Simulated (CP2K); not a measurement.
# The N K edge of ammonia in the gas phase

The N K edge of one free molecule of ammonia (NH₃), computed by linear-response time-dependent DFT in CP2K (PBE with 45 % exact exchange, aug-cc-pVTZ basis) at a relaxed geometry; the core level is corrected by the GW2X method. Each line is drawn as a Gaussian of 0.6 eV full width. The dashed line marks the ionisation threshold.

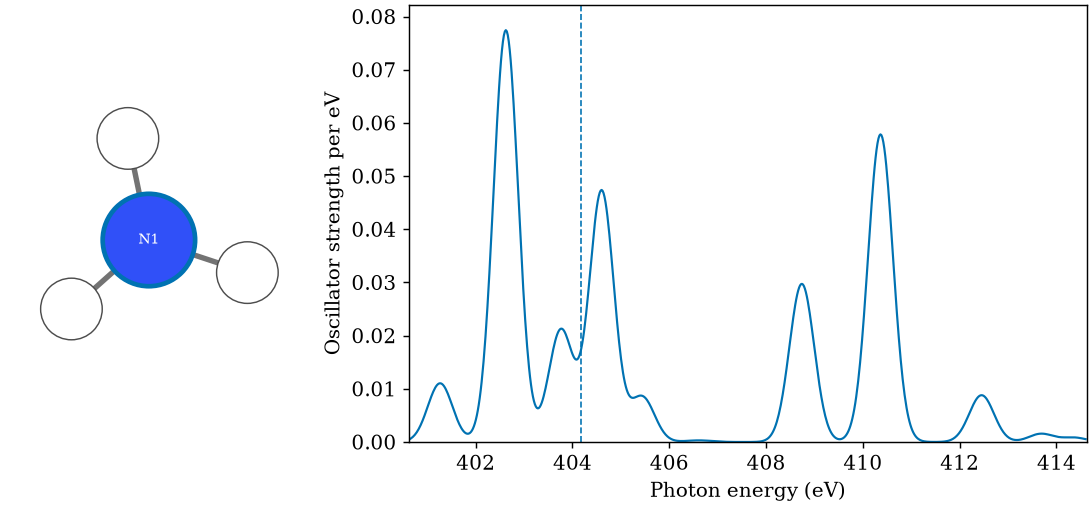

The first maximum, a weak one, lies at 401.3 eV, 2.9 eV below the threshold at 404.2 eV. N 1s lines computed in this way usually lie within about 1 eV of measured ones; vibrations are left out. Lines above the threshold stand for a continuum and depend on the basis set.

The run (CP2K, core-level spectrum, PBEh(45%), all-electron, H3N, 4 atoms, basis aug-cc-pVTZ) took 8.7 s on 2 threads of Arm Neoverse V2, shared host.
